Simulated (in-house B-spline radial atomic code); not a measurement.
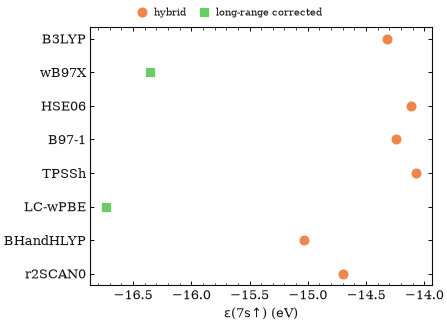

System: Db⁺ (Z = 105, 104 electrons), configuration [Rn] 5f14 6d2 7s2 (high spin). All runs are scalar-relativistic, spin-polarised and spherical, computed with an in-house B-spline radial code (spin-free X2C). The plot shows the eigenvalue (eV) of the 7s up orbital by 8 methods.

> How much do the methods differ, and in which order?

The deepest is LC-wPBE (−16.7) and the shallowest TPSSh (−14.1), a spread of 2.66 eV. In order (eV): LC-wPBE (−16.7), wB97X (−16.4), BHandHLYP (−15.0), r2SCAN0 (−14.7), B3LYP (−14.3), B97-1 (−14.2), HSE06 (−14.1), TPSSh (−14.1).

Run times: 8 timed runs behind this took 1.5 to 13 s of wall time each (median 2 s), on one thread (processor not recorded).
